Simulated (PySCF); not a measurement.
## Geometry relaxation of C$_{5}$H$_{10}$O

The run: geometry relaxation of C$_{5}$H$_{10}$O. Method and program: PBE0-D3(BJ)/def2-SVP geometry optimisation from a GFN2-xTB Hessian, gas phase (PySCF 2.14.0).

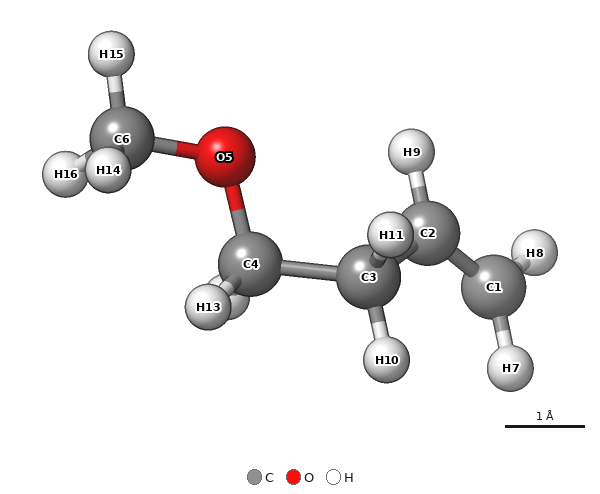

Figure 1. The input geometry (ball-and-stick view, seen at a tilt; atoms are numbered from 1 in the order of the input). Bond lengths as drawn: C–C 1.32 to 1.53 Å, C–H 1.08 to 1.10 Å and C–O 1.40 to 1.41 Å.

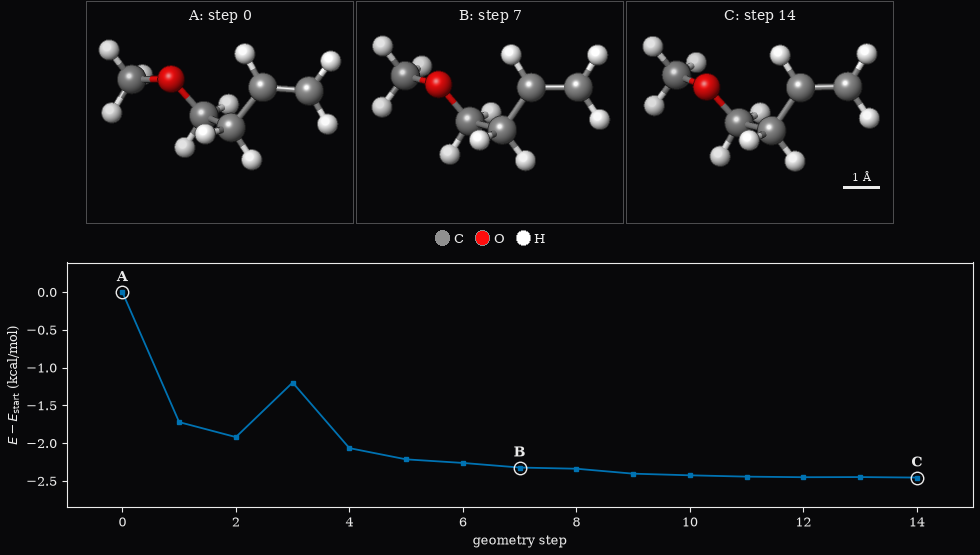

Figure 2. Frames of the relaxation (ball-and-stick view, seen at a tilt) above the curves, on which the letters mark them (steps are counted from 0).

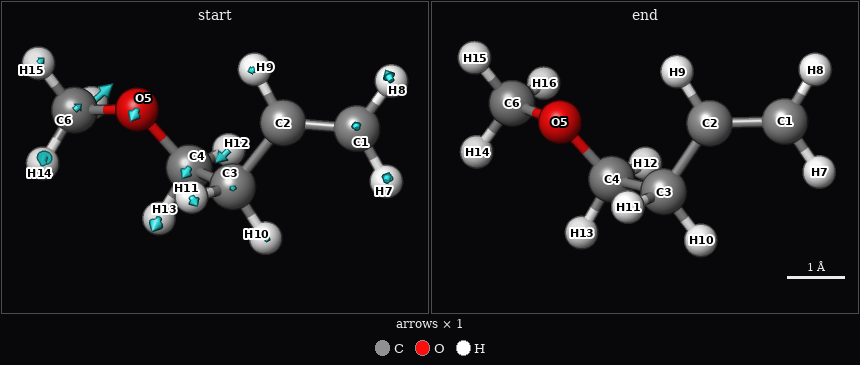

Figure 3. Before (left) and after (right) the relaxation, at one scale (ball-and-stick view, seen at a tilt). The teal arrows give the displacements, at true length. H16 moves most after the best rigid fit: 0.54 Å. Largest moves by element: H 0.54 Å, O 0.31 Å, C 0.27 Å. Among the contacts that change: C1–H7 1.078 → 1.096 Å, C1–H8 1.077 → 1.093 Å, C1–C2 1.319 → 1.333 Å, C4–O5 1.409 → 1.397 Å. Over 14 geometry steps the energy falls by 2.45 kcal/mol. The largest force component goes from 0.71 to 0.015 eV/Å. (Atoms are counted from 1 in the order of the input.)

The input that produced these results follows, with the program's output.

### Input file
```
{"job": {"kind": "geom", "xc": "PBE0", "basis": "def2-SVP", "d3": "d3bj", "grid": 1, "maxiter": 40}, "charge": 0, "multiplicity": 1}
C      2.656970     0.849127     0.457631
C      1.486495     0.268657     0.639560
C      0.914741    -0.782944    -0.257305
C     -0.445980    -0.356868    -0.810687
O     -1.380003    -0.319993     0.243797
C     -2.699470    -0.519700    -0.182778
H      3.299355     0.584778    -0.367377
H      3.030796     1.605585     1.126605
H      0.850751     0.545127     1.468960
H      1.591106    -0.984550    -1.089350
H      0.769642    -1.703449     0.313236
H     -0.367386     0.636671    -1.281076
H     -0.779646    -1.071060    -1.581569
H     -2.821101    -1.500550    -0.661321
H     -3.327116    -0.469849     0.704794
H     -3.010840     0.256130    -0.894574
```

The first line tells a small driver script what to run in PySCF; the rest is the geometry in Å.

Launch command:
```bash
OMP_NUM_THREADS=1 python <driver script> task.json out
```

### The program's output
```
step      E/eV     max force
  0     -7380.18260   0.8429
  1     -7380.25719   0.3498
  2     -7380.26578   0.6766
  3     -7380.23449   0.6886
  4     -7380.27212   0.2142
  5     -7380.27856   0.1122
  6     -7380.28062   0.2593
  7     -7380.28326   0.1243
  8     -7380.28394   0.1265
  9     -7380.28678   0.0723
 10     -7380.28772   0.0810
 11     -7380.28848   0.0571
 12     -7380.28881   0.0726
 13     -7380.28873   0.0906
 14     -7380.28901   0.0164
```

### Trajectory as extended XYZ (Å, eV, eV/Å), 15 frames, from step=0 to step=14
```
16
Properties=species:S:1:pos:R:3:forces:R:3 step=0 energy=-7380.18260
C     2.6570    0.8491    0.4576    0.3020   0.2110   0.0480
C     1.4865    0.2687    0.6396   -0.3910  -0.6520  -0.3160
C     0.9147   -0.7829   -0.2573   -0.4590   0.7070   0.0050
C    -0.4460   -0.3569   -0.8107   -0.0080  -0.2650   0.5280
O    -1.3800   -0.3200    0.2438    0.0460  -0.1940  -0.2810
C    -2.6995   -0.5197   -0.1828    0.7150   0.2650   0.2170
H     3.2994    0.5848   -0.3674    0.3420  -0.1870  -0.4940
H     3.0308    1.6056    1.1266    0.1680   0.4530   0.4100
H     0.8508    0.5451    1.4690   -0.2700   0.2020   0.4580
H     1.5911   -0.9846   -1.0894    0.2420  -0.1120  -0.2450
H     0.7696   -1.7034    0.3132   -0.0730  -0.3700   0.0840
H    -0.3674    0.6367   -1.2811    0.0190   0.1480  -0.1840
H    -0.7796   -1.0711   -1.5816    0.0050  -0.1330  -0.1350
H    -2.8211   -1.5006   -0.6613   -0.1000  -0.2760  -0.1360
H    -3.3271   -0.4698    0.7048   -0.3260   0.0070   0.2290
H    -3.0108    0.2561   -0.8946   -0.2120   0.1950  -0.1880
16
Properties=species:S:1:pos:R:3:forces:R:3 step=1 energy=-7380.25719
C     2.6600    0.8720    0.4897    0.1150   0.0780   0.0010
C     1.4772    0.2827    0.6298   -0.1540  -0.1590  -0.0670
C     0.9351   -0.7653   -0.2876   -0.2090   0.0620  -0.0260
C    -0.4576   -0.4441   -0.8192    0.0890  -0.0410   0.0450
O    -1.3606   -0.4241    0.2514   -0.2790  -0.0200  -0.2100
C    -2.6976   -0.4757   -0.1644    0.3000  -0.0860   0.0110
H     3.3288    0.6159   -0.3327    0.1040  -0.0440  -0.1420
H     3.0143    1.6259    1.1901    0.0330   0.1290   0.1280
H     0.8253    0.5565    1.4621   -0.0800   0.0500   0.1210
H     1.6206   -0.9196   -1.1343    0.0190  -0.0320  -0.0400
H     0.8549   -1.7219    0.2594    0.0190  -0.0160  -0.0340
H    -0.4536    0.5349   -1.3498   -0.0100  -0.1030   0.0330
H    -0.7635   -1.2151   -1.5588    0.0750   0.0270   0.0260
H    -2.9227   -1.4313   -0.6887    0.0120   0.1390   0.0490
H    -3.3304   -0.4104    0.7281   -0.0600   0.0100   0.0780
H    -2.9618    0.3568   -0.8467    0.0280   0.0060   0.0270
16
Properties=species:S:1:pos:R:3:forces:R:3 step=2 energy=-7380.26578
C     2.6148    0.9152    0.4895   -0.0220  -0.0100   0.0020
C     1.4618    0.2591    0.6323    0.0190  -0.0190  -0.0110
C     0.9559   -0.8002   -0.2967   -0.0590  -0.0070  -0.0180
C    -0.4437   -0.5204   -0.8270    0.0430  -0.0060  -0.0580
O    -1.3351   -0.4809    0.2505   -0.6110   0.0460  -0.2870
C    -2.6830   -0.4195   -0.1534    0.2890  -0.1300  -0.1700
H     3.2908    0.7101   -0.3485   -0.0160   0.0020   0.0100
H     2.9339    1.6768    1.2067   -0.0140  -0.0060  -0.0080
H     0.8074    0.4884    1.4816    0.0060   0.0070  -0.0100
H     1.6480   -0.9258   -1.1464   -0.0380  -0.0080   0.0260
H     0.9100   -1.7684    0.2386    0.0260   0.0730  -0.0380
H    -0.4608    0.4422   -1.3895    0.0030  -0.1270   0.0730
H    -0.7412   -1.3197   -1.5428    0.0650   0.0710   0.0570
H    -2.9819   -1.3312   -0.7389    0.1440   0.4070   0.2360
H    -3.3015   -0.3683    0.7532    0.0050  -0.0160   0.0070
H    -2.9070    0.4798   -0.7805    0.1590  -0.2770   0.1890
16
Properties=species:S:1:pos:R:3:forces:R:3 step=3 energy=-7380.23449
C     2.5905    0.9199    0.5312   -0.2500  -0.1710  -0.0030
C     1.4374    0.2333    0.6326    0.3510   0.3980   0.1690
C     0.9499   -0.8018   -0.3371    0.4040  -0.2760   0.0510
C    -0.4370   -0.5339   -0.8766   -0.3300   0.2300  -0.2690
O    -1.3178   -0.3697    0.2039    0.6600  -0.1790   0.0810
C    -2.6551   -0.3884   -0.1194   -0.5750   0.0810   0.0440
H     3.2909    0.7559   -0.3136   -0.2930   0.0890   0.3680
H     2.8791    1.6675    1.2958   -0.1000  -0.3310  -0.3620
H     0.7692    0.4342    1.4920    0.2000  -0.0960  -0.3160
H     1.6548   -0.9017   -1.1883   -0.1490   0.0520   0.1850
H     0.9205   -1.7958    0.1630    0.0310   0.2650  -0.0310
H    -0.4310    0.3812   -1.5233   -0.0480  -0.2370   0.1990
H    -0.7473   -1.3863   -1.5328   -0.0130   0.2230   0.2340
H    -2.9482   -1.3367   -0.6065   -0.0770  -0.1070  -0.0370
H    -3.2501   -0.2747    0.8096    0.2190  -0.0500  -0.2240
H    -2.9375    0.4340   -0.8020   -0.0320   0.1070  -0.0890
16
Properties=species:S:1:pos:R:3:forces:R:3 step=4 energy=-7380.27212
C     2.6402    0.8947    0.4879   -0.0120  -0.0060  -0.0080
C     1.4669    0.2753    0.6297    0.0040   0.0770   0.0530
C     0.9380   -0.7790   -0.2885    0.0690  -0.0580   0.0040
C    -0.4525   -0.4920   -0.8221    0.0430  -0.0070   0.0220
O    -1.3581   -0.4644    0.2398    0.1070  -0.0360   0.0940
C    -2.6858   -0.4459   -0.1600   -0.2050   0.0610  -0.0110
H     3.3137    0.6548   -0.3440   -0.0190   0.0270   0.0400
H     2.9763    1.6573    1.1978   -0.0140  -0.0360  -0.0380
H     0.8149    0.5396    1.4726    0.0170  -0.0250  -0.0430
H     1.6248   -0.9264   -1.1380   -0.0030   0.0170   0.0050
H     0.8851   -1.7410    0.2523   -0.0030  -0.0040   0.0090
H    -0.4635    0.4721   -1.3656   -0.0020   0.0960  -0.0810
H    -0.7330   -1.2761   -1.5522   -0.0350  -0.0740  -0.0410
H    -2.9527   -1.3554   -0.7363   -0.0220   0.0210  -0.0130
H    -3.3123   -0.4129    0.7448    0.0200   0.0080  -0.0580
H    -2.9337    0.4364   -0.7897    0.0540  -0.0600   0.0660
16
Properties=species:S:1:pos:R:3:forces:R:3 step=5 energy=-7380.27856
C     2.6096    0.9124    0.5011   -0.0360  -0.0140  -0.0010
C     1.4522    0.2606    0.6295    0.0360   0.0100  -0.0180
C     0.9545   -0.7940   -0.3088   -0.0030  -0.0410   0.0110
C    -0.4465   -0.5289   -0.8345    0.0180   0.0100  -0.0240
O    -1.3366   -0.4792    0.2418   -0.1120   0.0000   0.0060
C    -2.6744   -0.4144   -0.1455    0.0960  -0.0460   0.0270
H     3.2912    0.7063   -0.3323   -0.0110   0.0110   0.0170
H     2.9253    1.6698    1.2245   -0.0130  -0.0140  -0.0160
H     0.7899    0.4891    1.4732    0.0100  -0.0030  -0.0180
H     1.6445   -0.9071   -1.1622   -0.0290   0.0060   0.0330
H     0.9256   -1.7673    0.2172    0.0100   0.0530  -0.0160
H    -0.4709    0.4244   -1.4058    0.0030  -0.0270   0.0140
H    -0.7364   -1.3354   -1.5409    0.0100   0.0040   0.0070
H    -2.9792   -1.3219   -0.7043   -0.0280   0.0170  -0.0310
H    -3.2943   -0.3426    0.7593    0.0350   0.0040   0.0230
H    -2.8860    0.4654   -0.7838    0.0130   0.0300  -0.0140
16
Properties=species:S:1:pos:R:3:forces:R:3 step=6 energy=-7380.28062
C     2.5740    0.9406    0.4887   -0.1040  -0.0810  -0.0060
C     1.4452    0.2401    0.6351    0.1140   0.0730  -0.0140
C     0.9649   -0.8223   -0.3035    0.0050   0.0290   0.0020
C    -0.4355   -0.5690   -0.8340   -0.0350   0.0010  -0.0360
O    -1.3251   -0.5094    0.2436   -0.2150   0.0010  -0.1390
C    -2.6616   -0.3811   -0.1437    0.0860  -0.0500  -0.1330
H     3.2492    0.7732   -0.3604   -0.0570   0.0020   0.0540
H     2.8722    1.7029    1.2143   -0.0130  -0.0110  -0.0150
H     0.7900    0.4342    1.4942    0.0470   0.0080  -0.0470
H     1.6570   -0.9277   -1.1545    0.0020  -0.0010   0.0050
H     0.9444   -1.7929    0.2234    0.0110  -0.0070   0.0120
H    -0.4625    0.3775   -1.4181    0.0050  -0.0460   0.0450
H    -0.7237   -1.3859   -1.5317    0.0130   0.0420   0.0360
H    -3.0009   -1.2482   -0.7604    0.0820   0.2030   0.1390
H    -3.2723   -0.3413    0.7691   -0.0130   0.0000  -0.0120
H    -2.8469    0.5465   -0.7334    0.0720  -0.1630   0.1100
16
Properties=species:S:1:pos:R:3:forces:R:3 step=7 energy=-7380.28326
C     2.5864    0.9280    0.5003    0.0130   0.0360   0.0170
C     1.4399    0.2587    0.6204   -0.0110  -0.0290  -0.0170
C     0.9636   -0.8095   -0.3131   -0.0140  -0.0090   0.0060
C    -0.4424   -0.5696   -0.8374    0.0110   0.0050  -0.0080
O    -1.3284   -0.5212    0.2437   -0.0560  -0.0090  -0.0860
C    -2.6618   -0.3902   -0.1379    0.0010  -0.0160  -0.0520
H     3.2798    0.7313   -0.3238    0.0170   0.0010  -0.0180
H     2.8805    1.6936    1.2244   -0.0090  -0.0140  -0.0210
H     0.7676    0.4817    1.4558   -0.0210   0.0040   0.0210
H     1.6539   -0.9120   -1.1660   -0.0040  -0.0030   0.0030
H     0.9558   -1.7798    0.2170   -0.0020   0.0250  -0.0040
H    -0.4806    0.3785   -1.4176    0.0000  -0.0390   0.0340
H    -0.7261   -1.3865   -1.5356    0.0120   0.0260   0.0200
H    -3.0034   -1.2523   -0.7529    0.0310   0.1000   0.0670
H    -3.2716   -0.3493    0.7760   -0.0080  -0.0040  -0.0190
H    -2.8448    0.5359   -0.7246    0.0390  -0.0740   0.0560
16
Properties=species:S:1:pos:R:3:forces:R:3 step=8 energy=-7380.28394
C     2.5656    0.9432    0.4862   -0.0380  -0.0370  -0.0120
C     1.4414    0.2381    0.6307    0.0510   0.0640   0.0350
C     0.9653   -0.8259   -0.3058    0.0660  -0.0110   0.0110
C    -0.4362   -0.5785   -0.8292   -0.0060  -0.0170   0.0560
O    -1.3282   -0.5448    0.2449   -0.0650  -0.0100   0.0540
C    -2.6551   -0.3808   -0.1436    0.0410   0.0180   0.0890
H     3.2430    0.7773   -0.3604   -0.0340   0.0050   0.0350
H     2.8565    1.7087    1.2112   -0.0020  -0.0070  -0.0130
H     0.7853    0.4337    1.4884    0.0280  -0.0030  -0.0360
H     1.6547   -0.9249   -1.1600   -0.0040   0.0030   0.0090
H     0.9565   -1.7975    0.2189   -0.0020  -0.0140   0.0120
H    -0.4695    0.3763   -1.3881   -0.0010   0.1010  -0.0710
H    -0.7145   -1.3789   -1.5418   -0.0320  -0.0780  -0.0640
H    -3.0152   -1.2352   -0.7450   -0.0370  -0.0680  -0.1000
H    -3.2784   -0.3146    0.7597    0.0510   0.0080   0.0250
H    -2.8028    0.5409   -0.7376   -0.0150   0.0490  -0.0310
16
Properties=species:S:1:pos:R:3:forces:R:3 step=9 energy=-7380.28678
C     2.5590    0.9474    0.4870    0.0050   0.0050  -0.0030
C     1.4346    0.2447    0.6249   -0.0090   0.0020   0.0090
C     0.9692   -0.8290   -0.3064    0.0220   0.0030   0.0000
C    -0.4356   -0.5981   -0.8324    0.0080  -0.0030   0.0140
O    -1.3263   -0.5680    0.2431   -0.0720  -0.0030  -0.0060
C    -2.6510   -0.3715   -0.1390    0.0080   0.0060  -0.0100
H     3.2438    0.7737   -0.3497    0.0100  -0.0010  -0.0130
H     2.8429    1.7185    1.2078    0.0020   0.0100   0.0040
H     0.7703    0.4472    1.4727   -0.0070   0.0020   0.0060
H     1.6600   -0.9264   -1.1589    0.0090  -0.0010  -0.0060
H     0.9694   -1.7976    0.2238   -0.0060  -0.0190   0.0150
H    -0.4791    0.3551   -1.3979    0.0060   0.0390  -0.0280
H    -0.7082   -1.4063   -1.5416   -0.0130  -0.0290  -0.0250
H    -3.0243   -1.1957   -0.7821    0.0150   0.0350   0.0150
H    -3.2655   -0.3368    0.7718    0.0020   0.0020  -0.0080
H    -2.7907    0.5798   -0.6945    0.0200  -0.0470   0.0370
16
Properties=species:S:1:pos:R:3:forces:R:3 step=10 energy=-7380.28772
C     2.5465    0.9558    0.4827   -0.0040  -0.0030  -0.0030
C     1.4302    0.2409    0.6262   -0.0020  -0.0020  -0.0050
C     0.9725   -0.8377   -0.3036   -0.0040   0.0220  -0.0070
C    -0.4323   -0.6126   -0.8345   -0.0010  -0.0020  -0.0080
O    -1.3246   -0.5845    0.2401   -0.0300  -0.0030  -0.0160
C    -2.6456   -0.3611   -0.1369   -0.0150  -0.0020  -0.0490
H     3.2297    0.7892   -0.3568    0.0060  -0.0030  -0.0120
H     2.8252    1.7305    1.2012    0.0030   0.0160   0.0110
H     0.7666    0.4364    1.4762   -0.0030   0.0060   0.0060
H     1.6658   -0.9343   -1.1537    0.0170  -0.0030  -0.0140
H     0.9742   -1.8044    0.2292   -0.0050  -0.0290   0.0180
H    -0.4777    0.3407   -1.4023    0.0090   0.0050   0.0000
H    -0.7018   -1.4234   -1.5441   -0.0010   0.0030   0.0020
H    -3.0298   -1.1625   -0.8043    0.0250   0.0550   0.0540
H    -3.2570   -0.3427    0.7764   -0.0190  -0.0020  -0.0210
H    -2.7735    0.6067   -0.6671    0.0240  -0.0580   0.0460
16
Properties=species:S:1:pos:R:3:forces:R:3 step=11 energy=-7380.28848
C     2.5382    0.9616    0.4781   -0.0050   0.0000   0.0030
C     1.4283    0.2376    0.6272    0.0040  -0.0010  -0.0090
C     0.9746   -0.8443   -0.3011   -0.0100   0.0100  -0.0020
C    -0.4305   -0.6213   -0.8336   -0.0030  -0.0040  -0.0080
O    -1.3253   -0.6020    0.2400   -0.0070   0.0030  -0.0300
C    -2.6423   -0.3561   -0.1365   -0.0060   0.0040  -0.0420
H     3.2194    0.7999   -0.3642    0.0030  -0.0030  -0.0070
H     2.8130    1.7402    1.1946    0.0010   0.0060   0.0030
H     0.7664    0.4291    1.4794   -0.0030   0.0050   0.0060
H     1.6694   -0.9401   -1.1504    0.0080  -0.0030  -0.0070
H     0.9774   -1.8108    0.2333   -0.0040  -0.0090   0.0060
H    -0.4766    0.3358   -1.3961    0.0040  -0.0120   0.0120
H    -0.6967   -1.4289   -1.5487    0.0040   0.0130   0.0110
H    -3.0360   -1.1420   -0.8152    0.0200   0.0360   0.0340
H    -3.2566   -0.3420    0.7745   -0.0180  -0.0010  -0.0040
H    -2.7544    0.6205   -0.6527    0.0130  -0.0440   0.0340
16
Properties=species:S:1:pos:R:3:forces:R:3 step=12 energy=-7380.28881
C     2.5329    0.9651    0.4714    0.0090   0.0080   0.0010
C     1.4276    0.2363    0.6280   -0.0080  -0.0080  -0.0040
C     0.9743   -0.8501   -0.2954   -0.0070   0.0130  -0.0030
C    -0.4282   -0.6238   -0.8330   -0.0090   0.0050   0.0000
O    -1.3273   -0.6149    0.2372    0.0720  -0.0090   0.0030
C    -2.6402   -0.3551   -0.1371   -0.0360  -0.0070   0.0040
H     3.2112    0.8023   -0.3730    0.0060  -0.0020  -0.0060
H     2.8066    1.7492    1.1825    0.0000   0.0010   0.0010
H     0.7680    0.4294    1.4816   -0.0060   0.0020   0.0060
H     1.6718   -0.9525   -1.1418    0.0070  -0.0020  -0.0060
H     0.9706   -1.8138    0.2438    0.0000  -0.0120   0.0060
H    -0.4705    0.3391   -1.3857   -0.0050  -0.0120   0.0070
H    -0.6912   -1.4239   -1.5575    0.0020   0.0070   0.0120
H    -3.0348   -1.1244   -0.8308   -0.0140  -0.0110  -0.0040
H    -3.2576   -0.3551    0.7725   -0.0110  -0.0010  -0.0170
H    -2.7450    0.6295   -0.6341   -0.0020   0.0270  -0.0010
16
Properties=species:S:1:pos:R:3:forces:R:3 step=13 energy=-7380.28873
C     2.5261    0.9713    0.4647    0.0150   0.0140   0.0030
C     1.4260    0.2359    0.6267   -0.0150  -0.0060   0.0070
C     0.9761   -0.8566   -0.2911    0.0090  -0.0130   0.0040
C    -0.4270   -0.6356   -0.8292    0.0120   0.0060   0.0060
O    -1.3291   -0.6423    0.2383   -0.0390   0.0240  -0.0310
C    -2.6376   -0.3506   -0.1379   -0.0140   0.0190  -0.0130
H     3.2038    0.8084   -0.3802    0.0090   0.0000  -0.0040
H     2.7956    1.7614    1.1714   -0.0020  -0.0120  -0.0090
H     0.7670    0.4304    1.4806   -0.0080  -0.0030   0.0060
H     1.6743   -0.9604   -1.1374   -0.0040   0.0000   0.0030
H     0.9754   -1.8192    0.2519    0.0000   0.0130  -0.0070
H    -0.4729    0.3326   -1.3713   -0.0070  -0.0030  -0.0050
H    -0.6833   -1.4293   -1.5621   -0.0010  -0.0040   0.0010
H    -3.0421   -1.0955   -0.8554    0.0260   0.0400   0.0330
H    -3.2618   -0.3662    0.7679    0.0130   0.0040  -0.0340
H    -2.7223    0.6526   -0.6084    0.0070  -0.0800   0.0420
16
Properties=species:S:1:pos:R:3:forces:R:3 step=14 energy=-7380.28901
C     2.5325    0.9666    0.4702    0.0120   0.0060  -0.0030
C     1.4274    0.2374    0.6271   -0.0150  -0.0060   0.0030
C     0.9751   -0.8505   -0.2949   -0.0030  -0.0080  -0.0010
C    -0.4287   -0.6280   -0.8313    0.0060   0.0030  -0.0060
O    -1.3280   -0.6237    0.2381    0.0030   0.0040   0.0110
C    -2.6401   -0.3540   -0.1373   -0.0020   0.0040  -0.0050
H     3.2116    0.8029   -0.3737    0.0020   0.0000   0.0000
H     2.8052    1.7516    1.1806    0.0010   0.0010  -0.0010
H     0.7671    0.4316    1.4802   -0.0010   0.0000   0.0000
H     1.6723   -0.9523   -1.1422   -0.0030   0.0000   0.0020
H     0.9744   -1.8146    0.2450   -0.0010   0.0080  -0.0030
H    -0.4746    0.3354   -1.3822    0.0000  -0.0060   0.0010
H    -0.6891   -1.4278   -1.5566    0.0020   0.0020   0.0020
H    -3.0374   -1.1156   -0.8380   -0.0030  -0.0040  -0.0070
H    -3.2616   -0.3585    0.7691    0.0000  -0.0020   0.0020
H    -2.7379    0.6366   -0.6256    0.0010  -0.0010   0.0050
```

### Summary

- outcome: converged
- total energy: −271.220621 hartree
- hardware: 1 CPU thread, shared host
- wall time: 70 s
- peak memory: 0.49 GiB

Hardware: one thread of Intel Xeon 6975P-C. The machine was shared with other jobs.
